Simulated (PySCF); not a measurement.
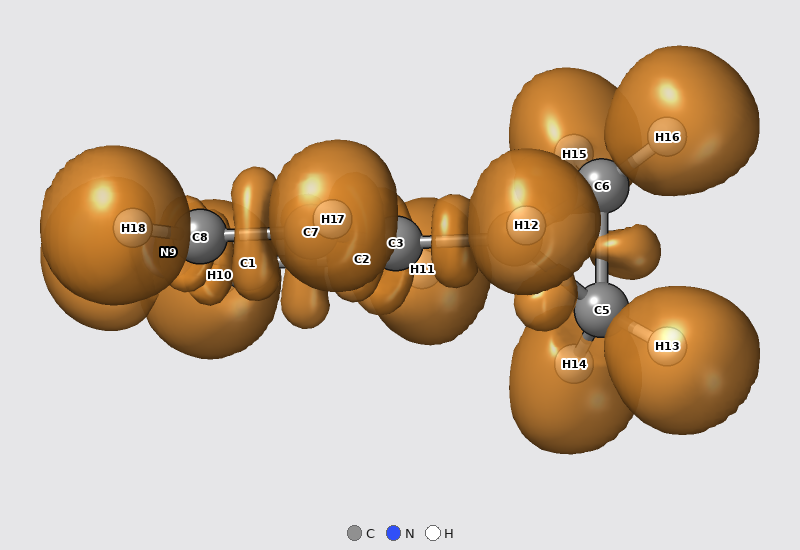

The picture shows: C8H9N. Isosurface of the ELF at 0.8 (orange), seen from one side. Only the valence region is drawn (cores and ρ < 0.01 e/Å³ removed).

Geometry: GFN2-xTB.

Level of theory: PBE0/pcSseg-1, SCF density, gas phase, non-relativistic (PySCF).

```xyz
18

C    -2.1100    0.4387    1.1299
C    -0.7406    0.3305    0.9613
C    -0.2415   -0.0743   -0.2755
C     1.1998   -0.2202   -0.5505
C     2.2035    0.7141    0.0767
C     2.1442   -0.7075    0.5196
C    -1.1746   -0.3466   -1.2743
C    -2.5231   -0.2050   -0.9970
N    -2.9911    0.1790    0.1786
H    -2.5281    0.7503    2.0789
H    -0.0804    0.5594    1.7836
H     1.4111   -0.5441   -1.5629
H     3.0394    1.0324   -0.5273
H     1.8324    1.4795    0.7408
H     1.7311   -0.9309    1.4914
H     2.9384   -1.3752    0.2222
H    -0.8490   -0.6642   -2.2538
H    -3.2701   -0.4095   -1.7535
```

Where are the electrons localised?

The surface consists of eight regions between bonded C–C atoms (shared pairs), two regions between bonded C–N atoms (shared pairs), nine regions around hydrogen nuclei and one lobe on N, pointing away from the bonds (lone pairs).

Values along some short contacts:
C–N (1.32 Å): the ELF peaks at about 0.90 between the atoms, as expected for a covalent bond. C–C (1.38 Å): the ELF peaks at about 0.95 between the atoms, as expected for a covalent bond.

Run time: the PBE0/pcSseg-1 NMR shielding run behind this (18 atoms in its input) took 62 s of wall time on one thread of Arm Neoverse N1, with a peak memory of 0.87 GiB. The host was shared, so the time is rough.
